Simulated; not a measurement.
## PbO (model cell, started as CsCl type): a soft mode frozen in

Wanted: the energy along a soft mode of PbO (model cell, started as CsCl type) and the structure at the end.

Main program and level: unnamed code; DFT LDA, scalar-relativistic, plane waves, PAW.

The structure was built from a prototype and need not be the compound's stable phase.

## (1) The starting structure

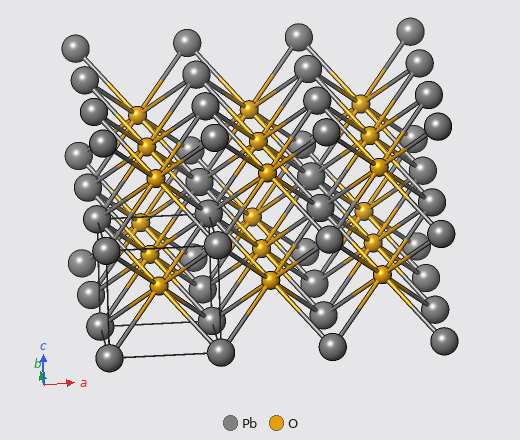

The starting structure, seen slightly off an axis (lead grey, oxygen orange). 3×3×2 cells are drawn. Some periodic images of atoms are drawn too.

As a file:

```cif
data_structure
_symmetry_space_group_name_H-M 'Pm-3m'
_symmetry_Int_Tables_number 221
_cell_length_a 3.1242
_cell_length_b 3.1242
_cell_length_c 3.1242
_cell_angle_alpha 90.000
_cell_angle_beta 90.000
_cell_angle_gamma 90.000
_cell_volume 30.49
loop_
_atom_site_label
_atom_site_type_symbol
_atom_site_symmetry_multiplicity
_atom_site_Wyckoff_symbol
_atom_site_fract_x
_atom_site_fract_y
_atom_site_fract_z
_atom_site_occupancy
Pb1 Pb 1 a 0.00000 0.00000 0.00000 1
O1 O 1 b 0.50000 0.50000 0.50000 1
```

## (2) Phonons on a q mesh

The cell comes from relaxations at this level that are not shown. Stability and thermal properties need the whole zone. Linear response on a 4×4×4 q mesh gives force constants as far as a supercell of that size would.

Contents of input.yaml:

```yaml
crystal:
  lattice:
    - [3.1241775346, 0.0, 0.0]
    - [0.0, 3.1241775346, 0.0]
    - [0.0, 0.0, 3.1241775346]
  atoms:
    - { symbol: Pb, position: [0.0, 0.0, 0.0] }
    - { symbol: O, position: [0.5, 0.5, 0.5] }
kpoints:
  mp_grid: { grid: [12, 12, 12] }
hamiltonian:
  xc: lda
scf:
  occupations: { method: fixed }
output:
  eigenvalues: true
phonons:
  method: dfpt
  qmesh: [4, 4, 4]
  temperatures: { t_max: 1000, t_step: 50 }
  qpath:
    path:
      - [[0.0, 0.0, 0.0], [0.0, 0.5, 0.0], [0.5, 0.5, 0.0], [0.0, 0.0, 0.0], [0.5, 0.5, 0.5], [0.0, 0.5, 0.0]]
      - [[0.5, 0.5, 0.5], [0.5, 0.5, 0.0]]
    npoints: 10
```

Command:

```console
$ dft run input.yaml --threads 4 --pin off --max-ram 7168MiB --backend cpu --events-out ev --progress --plain --runs-dir out
```

Numbers of over 12 decimals in the logs are rounded to 6 here.

Log:

```text
Engine: dft, aarch64-unknown-linux-gnu
Pseudopotentials: kind: paw
Pseudopotential: Pb, paw, valence charge 14, recommended cutoff 420 eV (normal), Pb.paw
Pseudopotential: O, paw, valence charge 6, recommended cutoff 420 eV (normal), O.paw
Functional definition: SPW92
  exchange = slater_x
  correlation = pw_c
Crystal: 2 atoms, lattice volume = 30.493 Å³
Basis set: ecut = 420 eV, 619 PW (Γ), exchange–correlation on 48×48×48 points (8 copies of the dense FFT grid, shifted against one another)
Bands: 14, of which v1, the nominal top of the filled ones, is band 10 counted from 1 (9 counted from 0)
Symmetry: 48 space group operations
k-points: 84 of 1728
Non-local potential: Pb, projectors of the file, l = 0: 2, l = 1: 2, l = 2: 2, l = 3: 2
Non-local potential: O, projectors of the file, l = 0: 2, l = 1: 2, l = 2: 1
PAW form: soft (Blöchl's): semilocal exchange-correlation on the pseudo side does not see the compensation charge
PAW frozen core: Pb, regenerated for the run's functional, and the local potential with it (the file was generated under x = pbe(κ = 0.804, μ = 0.219515), c = pbe(β = 0.066725))
PAW frozen core: O, regenerated for the run's functional, and the local potential with it (the file was generated under x = pbe(κ = 0.804, μ = 0.219515), c = pbe(β = 0.066725))
PAW one-centre angular grid: Pb, 590 points (default); XC on 64 Gauss nodes
PAW one-centre angular grid: O, 110 points (default); XC on 64 Gauss nodes
Initial density: superposition of atomic densities (neutral atoms: chi_scale 0, normalization atom), corrected by the library's trained network
Initial wavefunctions: pseudopotential atomic-orbital guess
Functional: x = slater, c = lda
SCF iter   1: F=—  HF=-12156.380067 eV  |F-HF|=—  |Δ(HF+E_count)|=         —  Δρ=1.32e-2  dr2=4.95e-2  ethr=1.77e-3  ⟨swp⟩=4.5  Hψ=5581  notcnv=0  defer=142
preconditioner: auto → none  [insulator: Δε(μ)=0.000 eV  Ē_g=18.000 eV  n_scr=6 (ndim 8)  ℏωp=30.1 eV  f_vac=0.000  ε∞_Penn≈3.8]
SCF iter   2: F=—  HF=-12156.379755 eV  |F-HF|=—  |Δ(HF+E_count)|=   3.12e-4  Δρ=1.39e-2  dr2=5.64e-2  ethr=2.47e-4  ⟨swp⟩=2.3  Hψ=2428  notcnv=0  defer=161
SCF iter   3: F=—  HF=-12156.367966 eV  |F-HF|=—  |Δ(HF+E_count)|=   1.18e-2  Δρ=2.09e-3  dr2=9.48e-4  ethr=2.47e-4  ⟨swp⟩=2.5  Hψ=1627  notcnv=0  defer=154
SCF iter   4: F=—  HF=-12156.367765 eV  |F-HF|=—  |Δ(HF+E_count)|=   2.00e-4  Δρ=3.48e-4  dr2=1.04e-5  ethr=4.74e-6  ⟨swp⟩=2.8  Hψ=2322  notcnv=0  defer=159
SCF iter   5: F=—  HF=-12156.367763 eV  |F-HF|=—  |Δ(HF+E_count)|=   1.79e-6  Δρ=1.30e-4  dr2=3.53e-6  ethr=5.18e-8  ⟨swp⟩=2.0  Hψ=2020  notcnv=0  defer=116
SCF iter   6: F=—  HF=-12156.367763 eV  |F-HF|=—  |Δ(HF+E_count)|=   6.41e-7  Δρ=4.22e-6  dr2=2.77e-9  ethr=1.76e-8  ⟨swp⟩=2.1  Hψ=1967  notcnv=0  defer=97
SCF iter   7: F=—  HF=-12156.367764 eV  |F-HF|=—  |Δ(HF+E_count)|=   1.73e-6  Δρ=6.02e-7  dr2=7.68e-11  ethr=1.38e-11  ⟨swp⟩=2.1  Hψ=1993  notcnv=0  defer=86
SCF iter   8: F=-12156.367764 eV  HF=-12156.367764 eV  |F-HF|=1.82e-12  |Δ(HF+E_count)|=  1.82e-11  Δρ=1.99e-8  dr2=9.01e-14  ethr=1.00e-12  ⟨swp⟩=8.0  Hψ=7023  notcnv=0
SCF 1 converged in 8 iterations: F = -12156.367764 eV  dr2 = 9.01e-14
  greatest PAW one-centre occupation: 0.982 electrons in one spin orbital (limit 2), on the Pb atom at site 0 (counted from 0), in its partial waves of l = 2
k-points: 196 of 1728 (irreducible under 8 space group operations, time reversal used)
Initial density: read from a saved state, or passed on in memory by an earlier SCF of this step, an earlier step, the calling program or the single point that the run made first
iter 1 solved again at ethr=8.65e-8 eV; its pass at ethr=3.10e-3 eV (dr2=1.73e-5 eV) is discarded
SCF iter   1: F=—  HF=-12156.367763 eV  |F-HF|=—  |Δ(HF+E_count)|=         —  Δρ=3.04e-7  dr2=1.51e-11  ethr=8.65e-8  ⟨swp⟩=3.6  Hψ=21411  notcnv=0  defer=375
eigensolver tolerance schedule: the retry pair's looser diagonalisation over-reported the residual by 1144331.64 of it (diagonalisation noise at an unbounded share of the residual, at the tolerance the schedule requests for it); recorded, not acted on — ethr = c·dr2/N_el stays at c = 1.0e-1
preconditioner: auto → none  [insulator: Δε(μ)=0.076 eV  Ē_g=18.061 eV  n_scr=6 (ndim 8)  ℏωp=30.1 eV  f_vac=0.000  ε∞_Penn≈3.8]
SCF iter   2: F=—  HF=-12156.367764 eV  |F-HF|=—  |Δ(HF+E_count)|=   1.28e-6  Δρ=4.91e-7  dr2=5.77e-11  ethr=1.00e-12  ⟨swp⟩=8.2  Hψ=15134  notcnv=0
SCF iter   3: F=-12156.367764 eV  HF=-12156.367764 eV  |F-HF|=3.64e-12  |Δ(HF+E_count)|=  1.46e-11  Δρ=1.44e-7  dr2=3.53e-12  ethr=1.00e-12  ⟨swp⟩=1.0  Hψ=6272  notcnv=0
SCF 2 converged in 3 iterations: F = -12156.367764 eV  dr2 = 3.53e-12
NSCF: frozen V_eff on 196 k-points
NSCF: frozen V_eff on 87 k-points
DFPT response loops at Γ: preconditioner auto → none (the input reference at scf.mixing.eps_inf says where Resta's filter doesn't serve); β = 0.50; Broyden in place of MSR1
phonons: the run's symmetry doesn't show that the Born effective charges vanish, and it interpolates frequencies without the dipole-dipole term. In a polar insulator or semiconductor they then lack LO-TO splitting, and the branches near Gamma, sound speeds, density of states, thermodynamics and thermal conductivity can be off. Where the input admits it, phonons.dielectric: true or phonons.non_analytic_term supplies t [...]
NSCF: frozen V_eff on 84 k-points
NSCF: frozen V_eff on 196 k-points
DFPT response loops at q = (0, 0, 0) (fractional): mixed as the last ones told, above
NSCF: frozen V_eff on 1176 k-points
DFPT response loops at q = (0, 0, 0.25) (fractional): preconditioner auto → Resta (q_TF=auto, 2.543 Å⁻¹)  ε∞=28.1 (no band partly filled); β = 1.00, the filter's whole step (`scf.mixing.beta` (0.50) is not read by the response loops at its default; to damp them type it under 1.00, their step now; it binds the ground state too); Broyden in place of MSR1
NSCF: frozen V_eff on 686 k-points
DFPT response loops at q = (0, 0, -0.5) (fractional): mixed as the last ones told, above
NSCF: frozen V_eff on 2016 k-points
DFPT response loops at q = (0, 0.25, 0.25) (fractional): mixed as the last ones told, above
NSCF: frozen V_eff on 1176 k-points
DFPT response loops at q = (0, 0.25, -0.5) (fractional): mixed as the last ones told, above
NSCF: frozen V_eff on 686 k-points
DFPT response loops at q = (0, -0.5, -0.5) (fractional): mixed as the last ones told, above
NSCF: frozen V_eff on 1872 k-points
DFPT response loops at q = (0.25, 0.25, 0.25) (fractional): mixed as the last ones told, above
NSCF: frozen V_eff on 2016 k-points
DFPT response loops at q = (0.25, 0.25, -0.5) (fractional): mixed as the last ones told, above
NSCF: frozen V_eff on 1176 k-points
DFPT response loops at q = (0.25, -0.5, -0.5) (fractional): mixed as the last ones told, above
NSCF: frozen V_eff on 392 k-points
DFPT response loops at q = (-0.5, -0.5, -0.5) (fractional): mixed as the last ones told, above
SCF converged after 8 iterations
Free energy (F): -12156.367764 eV
Harris-Foulkes:  -12156.367764 eV  (|F-HF|=1.82e-12)
Internal energy: -12156.367764 eV  (E = F + TS)
E sigma→0 (E₀):  -12156.367764 eV
Fermi energy:    12.221645 eV
--- Per-component energies (eV) ---
  E_band       = 15.765361
  E_kinetic    = 461.272043
  E_local      = -1056.716791  (includes V_loc(G=0)·N_el)
  E_nonlocal   = 404.197055
  E_hartree    = 401.667211
  E_xc         = -293.197827
  E_vxc        = -228.573472  (∫ρ·V_xc dr)
  E_paw        = -10246.153230  (= ΣΔE_a)
  E_vpaw       = -367.750362  (= ΣTr[D̂ρ^β])
  E_aug_tail   = 0.002459  (compensation charges beyond the density's cutoff)
  E_ewald      = -1827.457893
  E_core_change = 0.019208  (= ΣΔE_core)
  E_smearing   = -0.000000  (= −TS)
  E_closure    = 0.000000  (closes the sum)
  Σ components = -12156.367764   (vs F -12156.367764, Δ=0.00e0)
--- Band table (eV; the first three rows and the last of 84) ---
  k-point 0: bands = [... 6 lower, 3.6696, 9.9713, 9.9713, 9.9713, 20.9754, 20.9754, 20.9754, 21.8757]
  k-point 1: bands = [... 6 lower, 3.5951, 9.9923, 10.0277, 10.0277, 19.6352, 20.9326, 20.9326, 21.9164]
  k-point 2: bands = [... 6 lower, 3.3906, 10.0713, 10.1847, 10.1847, 17.8543, 20.8000, 20.8000, 22.0375]
  k-point 83: bands = [... 6 lower, 8.9149, 9.5469, 9.5469, 9.5469, 12.5560, 12.5560, 12.5560, 25.6877]
--- Phonons (Γ-DFPT): 2 representative perturbations + reference (Σ response iterations 7) ---
  ASR residual: 2.664e-5 → 0.000e0 eV/Å²; symmetrization residual: 1.087e-6 eV/Å²
  ASR residual per site (eV/Å²): 2.66e-5 1.03e-5
  Γ frequencies (cm⁻¹): -207.93 -207.93 -207.93 0.00 0.00 0.00
--- Phonons (arbitrary-q DFPT): 10 irreducible q on the 4×4×4 mesh ---
  q = [0.0000, 0.0000, 0.0000] (star 1, of the zone-centre solve; hermiticity 9.20e-7, symmetrization 4.73e-12): -207.93 -207.93 -207.93 -0.00 0.00 0.00
  q = [0.0000, 0.0000, 0.2500] (star 6, 4 solved perturbations in 1848 linear systems a pass and spin channel, the states on 588 of 1728 k-point pairs; hermiticity 6.88e-7, symmetrization 3.69e-14): -111.16 -111.16 44.51 44.51 107.67 344.61
  q = [0.0000, 0.0000, -0.5000] (star 3, 4 solved perturbations in 1078 linear systems a pass and spin channel, the states on 343 of 1728 k-point pairs; hermiticity 1.25e-14, symmetrization 1.28e-12): -62.28 -62.28 137.48 137.48 150.87 367.69
  q = [0.0000, 0.2500, 0.2500] (star 12, 4 solved perturbations in 3108 linear systems a pass and spin channel, the states on 1008 of 1728 k-point pairs; hermiticity 8.55e-7, symmetrization 3.40e-13): -177.33 -94.71 47.63 93.38 101.71 307.16
  q = [0.0000, 0.2500, -0.5000] (star 12, 6 solved perturbations on 588 of 1728 k-point pairs; hermiticity 4.11e-7, symmetrization 2.32e-14): -71.15 50.55 58.77 62.97 138.01 263.04
  q = [0.0000, -0.5000, -0.5000] (star 3, 4 solved perturbations in 1078 linear systems a pass and spin channel, the states on 343 of 1728 k-point pairs; hermiticity 4.34e-7, symmetrization 1.53e-13): -205.85 -205.85 -129.00 -79.60 120.65 120.65
  q = [0.2500, 0.2500, 0.2500] (star 8, 2 solved perturbations on 936 of 1728 k-point pairs; hermiticity 7.95e-7, symmetrization 2.65e-12): 31.44 31.44 65.03 146.70 146.70 218.55
  q = [0.2500, 0.2500, -0.5000] (star 12, 4 solved perturbations in 3108 linear systems a pass and spin channel, the states on 1008 of 1728 k-point pairs; hermiticity 3.12e-7, symmetrization 2.35e-13): -158.28 -31.16 54.59 130.03 202.00 236.42
  q = [0.2500, -0.5000, -0.5000] (star 6, 4 solved perturbations in 1848 linear systems a pass and spin channel, the states on 588 of 1728 k-point pairs; hermiticity 1.68e-7, symmetrization 1.06e-13): 48.66 97.00 97.00 192.46 192.46 208.91
  q = [-0.5000, -0.5000, -0.5000] (star 1, 2 solved perturbations on 196 of 1728 k-point pairs; hermiticity 5.82e-14, symmetrization 4.09e-12): 101.35 101.35 101.35 281.15 281.15 281.15
  sum rule: each row above includes the acoustic sum rule's correction from the zone centre's row sums; it moved no ω² by more than (0.42 cm⁻¹)²
  mesh force constants: q→R imaginary residual 2.16e-18; ASR residual 2.664e-5 → 0.000e0 eV/Å²; symmetrization residual 4.441e-15 eV/Å²
  interpolated dispersion: 62 rows × 6 modes
  density of states and harmonic sums: on the 20×20×20 q-mesh, interpolated from the force constants of a 4×4×4 supercell (no non-analytic term)
  largest difference from the sums on the solved wave vectors: F 9.14e-2 eV, S 1.26e-4 and C_V 3.43e-5 eV/K
  zero-point energy: 0.036268 eV/cell   skipped modes (ω ≤ 0): 541, of them read as no rigid motion or as one in doubt: 538 (1.898e0 modes/cell left out, lowest -207.93 cm⁻¹)   left out of the sums: 3.16e-1 of the cell's modes: C_V's classical limit lies that fraction below 3 k_B per atom; for a crystal, a wire or a layer, F and S can be off by more, and a phonons.interpolated_qmesh denser along its periods is the remedy for the sampling
```

Wall time 2.4 min (4 threads of Arm Neoverse V2, shared host); peak memory 1.3 GiB.

In the SCF lines HF is the Harris–Foulkes energy and dr2 the Hartree energy of the density residual, in eV; the loop may stop once dr2 is under the threshold and the program's other checks hold. Hψ counts applications of the Hamiltonian.

Numbers from this step:

```yaml
gap_on_the_k_mesh: 0.07584 eV
volume_per_atom: 15.25 Å³
sum_rule_residual_before_enforcement: 2.66e-5 eV/Å²
lowest_frequency_on_the_path: -207.9 cm⁻¹
point_group: m-3m
highest_frequency_on_the_path_or_at_a_solved_wavevector: 383.9 cm⁻¹
highest_optical_mode_at_the_zone_centre_no_lo_to_term: -207.9 cm⁻¹
lowest_optical_zone_centre_mode: -207.9 cm⁻¹
lowest_mode_on_the_q_mesh_acoustic_modes_at_gamma_apart: -207.9 cm⁻¹
```

Frequencies (cm⁻¹) solved at each irreducible wavevector; negative means imaginary. Frequencies by wavevector, by row:

```csv
q in reciprocal lattice units,star,mode 1,mode 2,mode 3,mode 4,mode 5,mode 6
0 0 0,1,-207.9,-207.9,-207.9,0,0,0
0 0 0.25,6,-111.2,-111.2,44.5,44.5,107.7,344.6
0 0 -0.5,3,-62.3,-62.3,137.5,137.5,150.9,367.7
0 0.25 0.25,12,-177.3,-94.7,47.6,93.4,101.7,307.2
0 0.25 -0.5,12,-71.2,50.5,58.8,63,138,263
0 -0.5 -0.5,3,-205.8,-205.8,-129,-79.6,120.7,120.7
0.25 0.25 0.25,8,31.4,31.4,65,146.7,146.7,218.6
0.25 0.25 -0.5,12,-158.3,-31.2,54.6,130,202,236.4
0.25 -0.5 -0.5,6,48.7,97,97,192.5,192.5,208.9
-0.5 -0.5 -0.5,1,101.3,101.3,101.3,281.1,281.1,281.1
```

Interpolated from a 4×4×4 q mesh, without the LO-TO term. Phonon branches along the path, in cm⁻¹:

```csv
point,branch 1,branch 2,branch 3,branch 4,branch 5,branch 6
Γ,-208,-208,-208,0,0,0
X,-62,-62,138,138,151,368
M,-206,-206,-129,-80,121,121
Γ,-208,-208,-208,0,0,0
R,101,101,101,281,281,281
X,-62,-62,138,138,151,368
jump to R,101,101,101,281,281,281
M,-206,-206,-129,-80,121,121
```

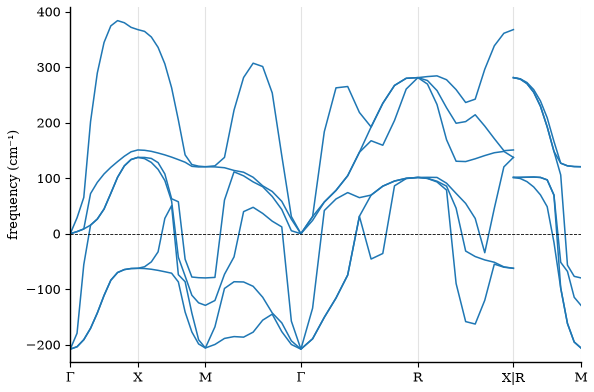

Phonon branches along the path.

Symmetry leaves 10 wavevectors to solve. The lowest mode among them, the acoustic zeros apart, lies at Γ and is imaginary, 207.9i cm⁻¹, so the energy falls along it.

## (3) The mode frozen in, largest atomic shift 0 Å

The mode followed lies at q = (0, -0.5, -0.5) with frequency 205.8i cm⁻¹ and is 2-fold degenerate, one of the unstable modes though not the softest. At small amplitude the distorted cell has space group no. 51 by a symmetry search on the positions. The undistorted cell that holds it gives the zero of energy on the same k mesh.

System of this step: PbO (model cell, started as CsCl type). The structure is cubic, space group Pm-3m (No. 221). Conventional cell: a = 3.124 Å, b = 3.124 Å, c = 3.124 Å, α = 90.00°, β = 90.00°, γ = 90.00°. Nearest to Pb lie 8 O at 2.71 Å. Nearest to O lie 8 Pb at 2.71 Å. Farther neighbours and most contacts between anions are not listed.

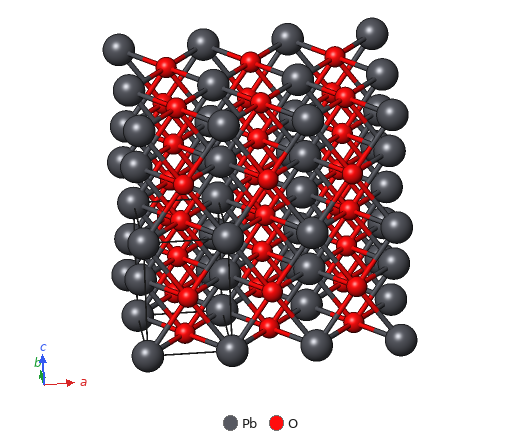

The cell of this step (lead dark grey, oxygen red). 3×2×2 cells are drawn. Some periodic images of atoms are drawn too.

Contents of input.yaml:

```yaml
crystal:
  lattice:
    - [-3.1241775346, 0.0, 0.0]
    - [0.0, -3.1241775346, -3.1241775346]
    - [0.0, -3.1241775346, 3.1241775346]
  atoms:
    - { symbol: Pb, position: [0.0, 0.5, 0.5] }
    - { symbol: Pb, position: [0.0, 1.0, 0.0] }
    - { symbol: O, position: [0.5, 0.0, 0.5] }
    - { symbol: O, position: [0.5, 0.5, 0.0] }
kpoints:
  mp_grid: { grid: [10, 8, 8] }
hamiltonian:
  xc: lda
scf:
  occupations: { method: gaussian, width: 0.02 }
output:
  forces: true
  stress: true
  eigenvalues: true
```

Log:

```text
[...]
Crystal: 4 atoms, lattice volume = 60.987 Å³
Basis set: ecut = 420 eV, 1195 PW (Γ)
Bands: 24, of which v1, the nominal top of the filled ones, is band 20 counted from 1 (19 counted from 0)
Symmetry: 32 space group operations
[...]
k-points: 90 of 640
[...]
--- Band table (eV; the first three rows and the last of 90) ---
  k-point 0: bands = [... 16 lower, 9.9692, 9.9692, 9.9706, 10.8517, 16.0851, 16.0851, 20.9748, 20.9750]
  k-point 1: bands = [... 16 lower, 9.8576, 10.0337, 10.1617, 10.8525, 15.8501, 16.1605, 19.9975, 20.1389]
  k-point 2: bands = [... 16 lower, 9.6814, 10.2031, 10.6629, 10.8391, 15.3250, 16.3862, 18.6394, 18.8994]
  k-point 89: bands = [... 16 lower, 6.9759, 6.9759, 10.8501, 10.8501, 16.0841, 16.0841, 16.0858, 16.0858]
[key lines of the parts left out:]
SCF converged after 6 iterations
Free energy (F): -24312.737929 eV
Fermi energy:    12.288785 eV
P = ⅓ Tr σ = -0.0246 GPa (-0.246 kbar)
```

Run time: 1.5 s. Hardware: 4 threads; peak memory 0.41 GiB.

Numbers from this step:

* pressure: -0.02456 GPa
* gap on the k-mesh: 0.1589 eV
* energy from the undistorted cell: 0 meV/atom

The run ends at a pressure of -0.02 GPa.

## (4) The mode frozen in, largest atomic shift 0.22 Å

The atoms are moved along the unstable eigenvector, the largest shift by 0.22 Å, with the cell fixed.

input.yaml, the sections that differ from step 3:

```yaml
crystal:
  lattice:
    - [-3.1241775346, 0.0, 0.0]
    - [0.0, -3.1241775346, -3.1241775346]
    - [0.0, -3.1241775346, 3.1241775346]
  atoms:
    - { symbol: Pb, position: [0.0, 0.5028758076, 0.5] }
    - { symbol: Pb, position: [0.0, 0.9971241924, 0.0] }
    - { symbol: O, position: [0.5, -0.0497934225, 0.5] }
    - { symbol: O, position: [0.5, 0.5497934225, 0.0] }
# kpoints, hamiltonian, scf, output: as in step 3
```

Log:

```text
[...]
Crystal: 4 atoms, lattice volume = 60.987 Å³
Basis set: ecut = 420 eV, 1195 PW (Γ)
Bands: 24, of which v1, the nominal top of the filled ones, is band 20 counted from 1 (19 counted from 0)
Symmetry: 8 space group operations
[...]
k-points: 150 of 640
[...]
--- Band table (eV; the first three rows and the last of 150) ---
  k-point 0: bands = [... 16 lower, 9.8236, 10.1489, 10.1734, 10.7786, 15.8542, 15.8746, 20.6916, 21.0312]
  k-point 1: bands = [... 16 lower, 9.8867, 10.0626, 10.3406, 10.7738, 15.6974, 15.9464, 19.9771, 20.1904]
  k-point 2: bands = [... 16 lower, 9.9463, 10.0569, 10.7454, 10.8214, 15.3432, 16.1427, 18.6089, 19.0459]
  k-point 149: bands = [... 16 lower, 7.2013, 7.2013, 10.8808, 10.8808, 15.9781, 15.9781, 16.1096, 16.1096]
[key lines of the parts left out:]
SCF converged after 6 iterations
Free energy (F): -24312.792188 eV
Fermi energy:    11.975152 eV
P = ⅓ Tr σ = 1.0022 GPa (10.022 kbar)
```

The job ended after 2.3 s (4 threads; peak memory 0.46 GiB; 8.6 s of CPU time).

Numbers from this step:

```yaml
pressure: 1.002 GPa
gap_on_the_k_mesh: 0 eV
energy_from_the_undistorted_cell: -13.56 meV/atom
```

The energy, extrapolated to zero smearing, is -13.56 meV/atom against the undistorted cell.

The run ends at a pressure of 1.00 GPa, with forces up to 0.34 eV/Å.

[end of part 1 of 3]

[Logs are printed without paths, hosts, clocks, repeated set-up lines and the standing remarks that a program may print on its own settings, such as how far it seeks lower states.]

[Hosts, paths, dates, database ids (printed as entryN), source tags and the programs' standing remarks are cut or masked in the printed files.]
